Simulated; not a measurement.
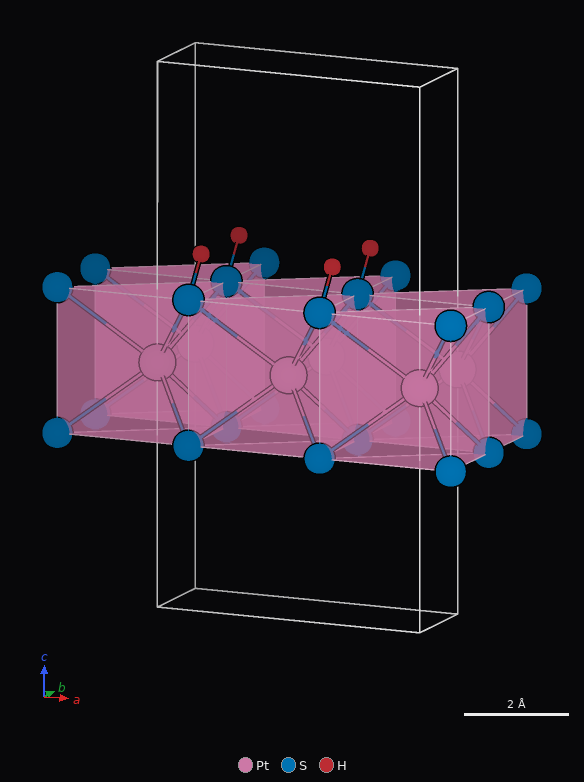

The structure as given in the input (polyhedral view of the 2 × 1 repeat of the cell, with the vacuum cut short, seen slightly off an axis; polyhedra are completed across the faces of the cell). An atom can appear more than once, as a periodic image.

# Geometry relaxation of PtHS2

- system: PtHS2 (slab, 4 atoms in the cell)
- method: DFT, PBE, dispersion d3bj, plane waves, PAW, PAW set soft_1

The input holds or restrains some coordinates. Forces given for the steps count only the free coordinates.

### The input
```yaml
crystal:
  lattice:
    - [3.4284646126, 0.0, 0.0]
    - [-1.7142323063, 2.9691374505, 0.0]
    - [0.0, 0.0, 18.3345004545]
  atoms:
    - { symbol: Pt, position: [0.0, 0.0, 0.2954675662] }
    - { symbol: S, position: [0.3333333333, 0.6666666667, 0.3727672031] }
    - { symbol: S, position: [0.3333333333, 0.6666666667, 0.2181679294] }
    - { symbol: H, position: [0.3333333333, 1.0, 0.4148375783], spin: 1.0 }
basis:
  ecutwfc: 420
kpoints:
  mp_grid: { grid: [9, 9, 1] }
hamiltonian:
  xc: pbe
  pseudopotentials: { kind: paw, paw: { folder: soft_1 } }
  dispersion: d3bj
scf:
  occupations: { method: tetrahedron_uncorrected }
  algorithm: direct_min
output:
  forces: true
  eigenvalues: true
magnetization:
  spin_polarized: true
relax:
  adjacent_minimum: "off"
  f_tol: 0.025
  max_steps: 16
  constraints: [{ sites: [0, 1, 2] }, { sites: [3], fix: xy }]
efield:
  axis: 3
  dipole_correction: true
  ramp_width: 0.04
```

Launched with:
```bash
dft run input.yaml --threads 1 --pin off --max-ram 3072MiB --backend cpu --events-out ev --progress --plain --runs-dir out
```

### Output
```
Error: inconsistent input (scf.algorithm, scf.occupations.method): direct minimisation with tetrahedron occupations — the free energy that is minimised is that of smeared or fixed occupations, and a tetrahedron fill has neither; use a smearing scheme or fixed occupations, or the default algorithm without scf.convergence.dm_fallback
```

### Outcome

| quantity | value |
| --- | --- |
| outcome | refused by the program |
| hardware | 1 thread of AMD EPYC (Zen 3), 32 GiB of memory available, shared host |

### Diagnosis

Settings chosen away from the usual ones: scf.occupations.width removed; scf.occupations.method set to tetrahedron_uncorrected (from gaussian); scf.algorithm set to direct_min. The program refused the input: “inconsistent input (scf.algorithm, scf.occupations.method): direct minimisation with tetrahedron occupations — the free energy that is minimised is that of smeared or fixed occupations, and a tetrahedron fill has neither; use a smearing scheme or fixed occupations, or the default algorithm without scf.convergence.dm_fallback”

The run behind this (4 atoms in its input) lasted 0.03 s of wall time on one thread of AMD EPYC 7R13 (Zen 3). The machine was shared with other jobs. The program was a development build.
